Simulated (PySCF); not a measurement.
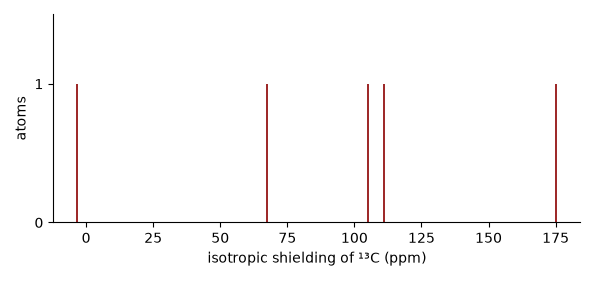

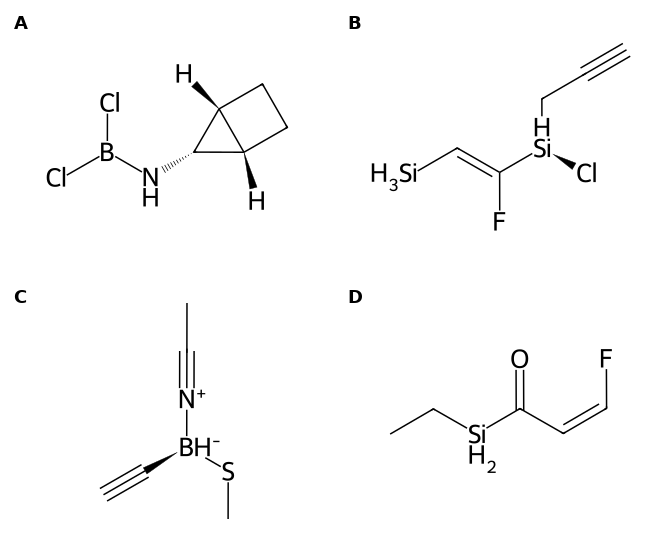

The sticks are computed shieldings of one of the molecules, for one fixed geometry (GFN2-xTB) with near-equal lines merged to their mean. Low shielding means a high chemical shift. Method: GIAO PBE0/pcSseg-1 NMR shielding, non-relativistic, gas phase (PySCF 2.14.0).

Question: Which molecule gives this pattern?

Answer: B, `C#CC[Si@@H](Cl)/C(F)=C/[SiH3]`. Its 5 C atoms give lines at −3.3, 67.5, 104.9, 111.0, 175.3 ppm.

The geometry is semi-empirical. Around B, Si such bond lengths and angles can be off by a tenth of an ångström or more and by several degrees, and values that hang on the shape move with them.

Time and hardware: 4 timed runs behind this (PBE0/pcSseg-1 NMR shielding; inputs of 16 to 17 atoms) needed 84 s to 1.9 min of wall time each, on one thread of Intel Xeon at 2.5 GHz. The hosts were shared with other jobs, which can slow a run.
